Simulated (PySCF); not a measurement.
# Run report: CH10B2N2, NMR shielding calculation

The run: NMR shielding calculation of CH10B2N2, SMILES C[NH+]1[BH2-][NH2+][BH2-]1. Method and program: GIAO WP04/pcseg-1 NMR shielding, non-relativistic, gas phase (PySCF 2.14.0).

The geometry comes from this level: GFN2-xTB. Figures and captions count atoms from 1; the log counts them from 0 in places.

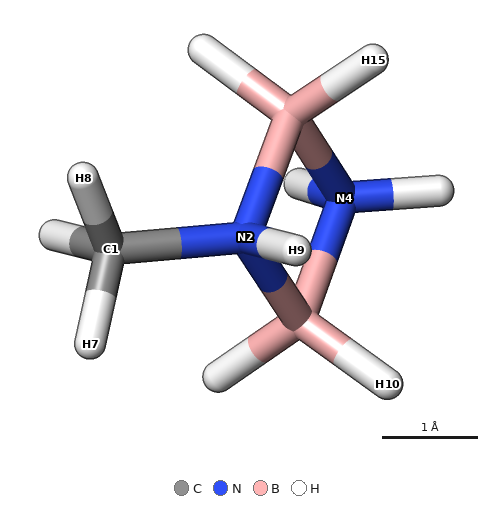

Fig. 1: The structure as given in the input (stick view, seen at a tilt; atoms are numbered from 1 in the order of the input). Bond lengths as drawn: B–H 1.19 Å, B–N 1.59 Å, C–H 1.09 Å, C–N 1.46 Å and H–N 1.01 Å.

### Key numbers

| quantity | value |
| --- | --- |
| outcome | converged |
| total energy | −208.675244 hartree |
| HOMO | −9.03 eV |
| LUMO | −0.41 eV |
| dipole moment | 0.12 D |
| isotropic shielding, C | 144.4 ppm |
| isotropic shielding, N | 232.1 to 241.7 ppm |
| isotropic shielding, B | 113.6 ppm |
| isotropic shielding, H | 29.3 to 30.5 ppm |
| hardware | 1 CPU thread, shared host |
| wall time | 14 s |
| peak memory | 0.55 GiB |

### Notes

Settings chosen away from the usual ones: WP04/pcseg-1.

### Input
```
{"job": {"kind": "nmr", "xc": "WP04", "basis": "pcseg-1", "pop": true}, "charge": 0, "multiplicity": 1}
C      1.777622    -0.155172    -0.256900
N      0.536144     0.067028     0.469566
B     -0.492274     1.138886    -0.098830
N     -1.636497     0.046951    -0.233553
B     -0.616528    -1.022085     0.346992
H      1.546705    -0.362652    -1.299320
H      2.416436     0.729685    -0.213773
H      2.321335    -1.008405     0.154804
H      0.769569     0.254111     1.436984
H     -0.762031     1.968290     0.708569
H     -0.154907     1.563923    -1.153931
H     -1.945712    -0.131671    -1.179499
H     -2.455603     0.212988     0.335548
H     -0.351740    -1.862384    -0.448119
H     -0.956933    -1.431504     1.409551
```

The first line tells a small driver script what to run in PySCF; the rest is the geometry in Å.

Run as:
```bash
OMP_NUM_THREADS=1 python <driver script> task.json out
```

### Log
```
coarse grid: 11584 points
cycle   1  E = -208.5573048291  dE =  2.925e-01  |g| = 5.659e-01  |ddm| = 3.572e+00
cycle   2  E = -208.5151154757  dE =  4.219e-02  |g| = 7.369e-01  |ddm| = 1.253e+00
cycle   3  E = -208.6436395487  dE = -1.285e-01  |g| = 9.005e-02  |ddm| = 7.556e-01
cycle   4  E = -208.6454402483  dE = -1.801e-03  |g| = 2.897e-02  |ddm| = 1.031e-01
cycle   5  E = -208.6456346952  dE = -1.944e-04  |g| = 5.686e-03  |ddm| = 2.738e-02
cycle   6  E = -208.6456398217  dE = -5.127e-06  |g| = 3.086e-03  |ddm| = 6.219e-03
final grid: 109328 points
cycle   7  E = -208.6752154192  dE = -7.524e-05  |g| = 1.128e-02  |ddm| = 3.831e-02
cycle   8  E = -208.6751869173  dE =  2.850e-05  |g| = 1.612e-02  |ddm| = 2.141e-02
cycle   9  E = -208.6752441270  dE = -5.721e-05  |g| = 9.885e-04  |ddm| = 1.250e-02
cycle  10  E = -208.6752443448  dE = -2.178e-07  |g| = 2.813e-04  |ddm| = 9.588e-04
cycle  11  E = -208.6752443631  dE = -1.825e-08  |g| = 5.045e-05  |ddm| = 2.615e-04
cycle  12  E = -208.6752443637  dE = -6.121e-10  |g| = 1.563e-05  |ddm| = 6.886e-05
```

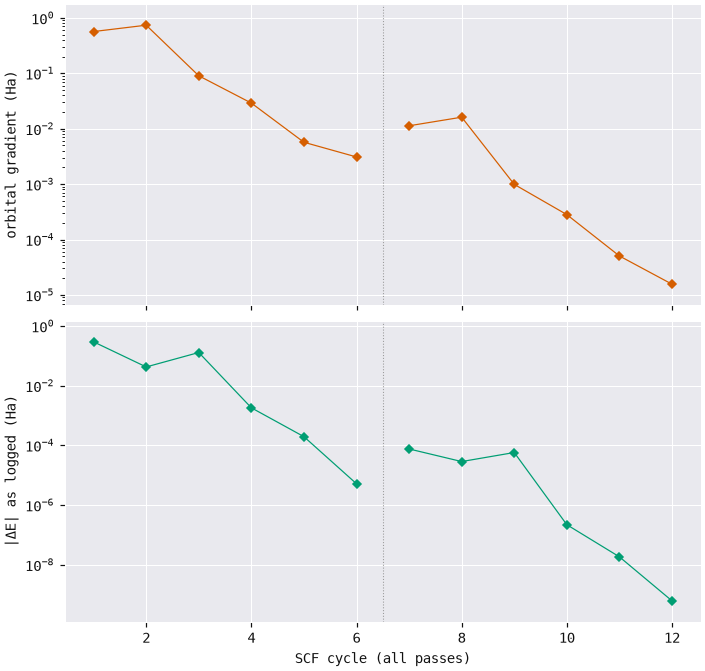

Fig. 2: Convergence of the self-consistent field: orbital gradient and size of the energy change against the SCF cycle. The dotted line marks the change from a coarse to the final integration grid. The first 6 cycles use a coarse grid, the final grid takes over at cycle 7, and the field converges after 12 cycles in all.

```
converged SCF energy = -208.6752443637

GIAO shielding tensors (ppm)
atom      isotropic    diamagn.    paramagn.     s11        s22        s33       span
  0 C      144.409     244.773    -100.364    126.839    127.807    178.580     51.741
  1 N      232.081     322.894     -90.813    221.197    222.537    252.510     31.313
  2 B      113.648     193.059     -79.410    100.727    109.536    130.682     29.955
  3 N      241.666     319.270     -77.603    229.732    235.411    259.856     30.123
  4 B      113.603     193.058     -79.456    100.726    109.453    130.628     29.902
  5 H       29.618      30.867      -1.249     26.348     28.369     34.138      7.790
  6 H       29.717      28.941       0.777     25.753     27.537     35.862     10.109
  7 H       29.716      28.930       0.786     25.747     27.534     35.867     10.119
  8 H       30.419      33.493      -3.074     22.724     28.970     39.563     16.839
  9 H       29.311      32.066      -2.755     26.184     29.537     32.212      6.028
 10 H       29.542      32.621      -3.079     26.233     30.257     32.135      5.902
 11 H       30.378      31.325      -0.947     24.073     27.390     39.671     15.598
 12 H       30.485      30.360       0.124     24.430     26.895     40.130     15.700
 13 H       29.539      32.626      -3.086     26.228     30.259     32.130      5.902
 14 H       29.306      32.057      -2.751     26.183     29.528     32.208      6.024
```

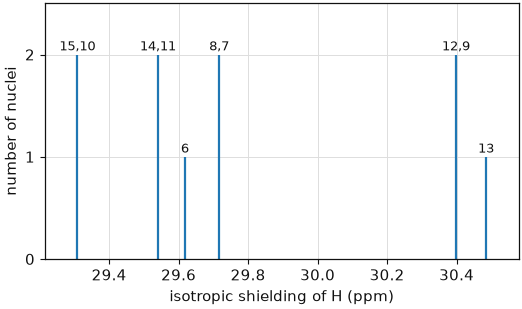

Fig. 3: Isotropic shieldings of the hydrogen nuclei in this fixed geometry, labelled by atom number; shielding grows to the right, so chemical shift grows to the left. The least shielded is H15 (29.3 ppm), the most shielded H13 (30.5 ppm).

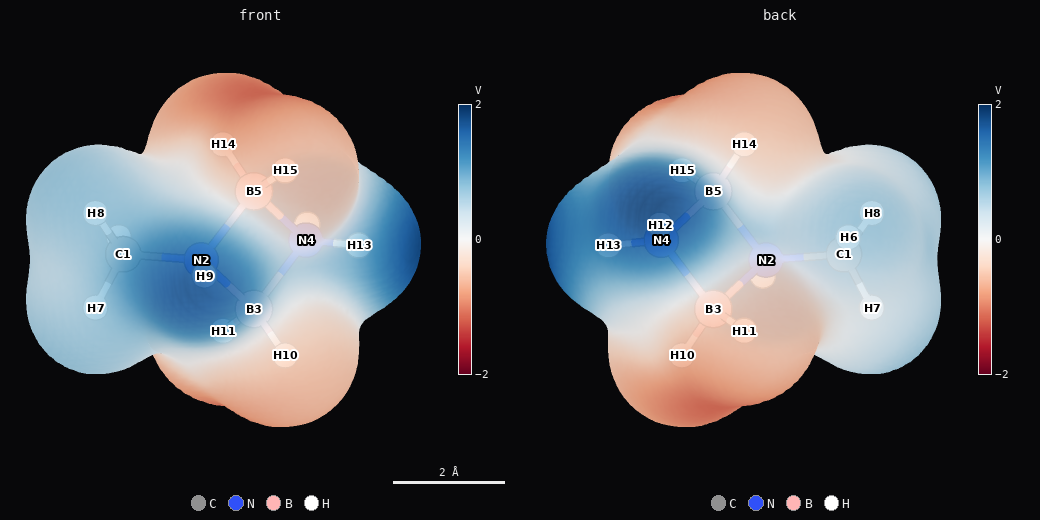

Fig. 4: The molecular electrostatic potential painted on the density surface at 0.002 e/bohr³, seen at a tilt and from behind; the colour scale runs from red (negative) to blue (positive). A positive charge is drawn to the negative regions and a negative charge to the positive ones. Its dipole moment is 0.12 D.

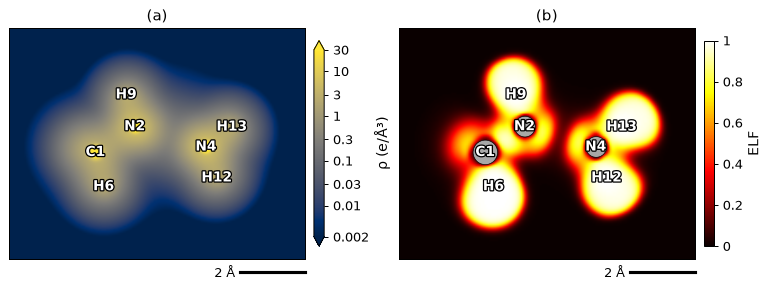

Fig. 5: (a) electron density; (b) electron localisation function on the plane of atoms H12, N4 and H13. Grey discs, where drawn, cover atomic cores. Atoms in the plane: C, N and H. C–N (1.46 Å): ρ at the midpoint is about 1.9 e/Å³; the ELF peaks at about 0.95 between the atoms, which marks localised, shared-pair bonding. C–H (1.09 Å): ρ is about 2.1 e/Å³ halfway; the ELF climbs to about 1 towards the hydrogen (a covalent bond by its length).

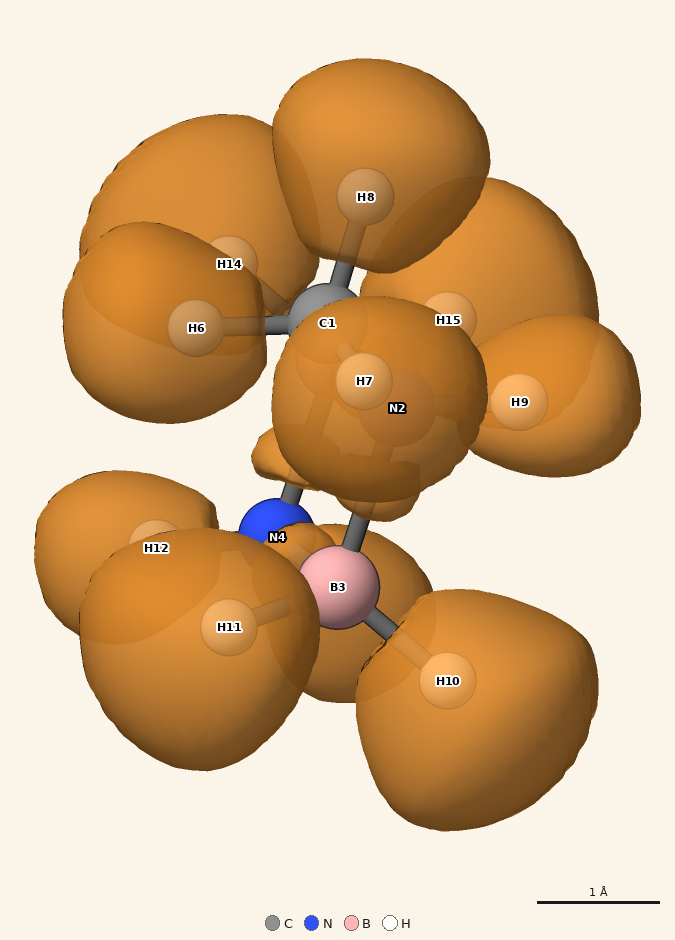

Fig. 6: Isosurface of the electron localisation function at 0.85 (orange), seen at an oblique angle. Core shells and regions of very low density are left out. Along the contacts the grid gives the following. C–N (1.46 Å): the ELF peaks at about 0.95 between the atoms, which marks a shared electron pair. B–N (1.59 Å): the ELF peaks at about 0.95 between the atoms (a shared but strongly polarised pair).

Hardware used: one thread of Intel Xeon at 2.6 GHz. The machine was shared with other jobs.
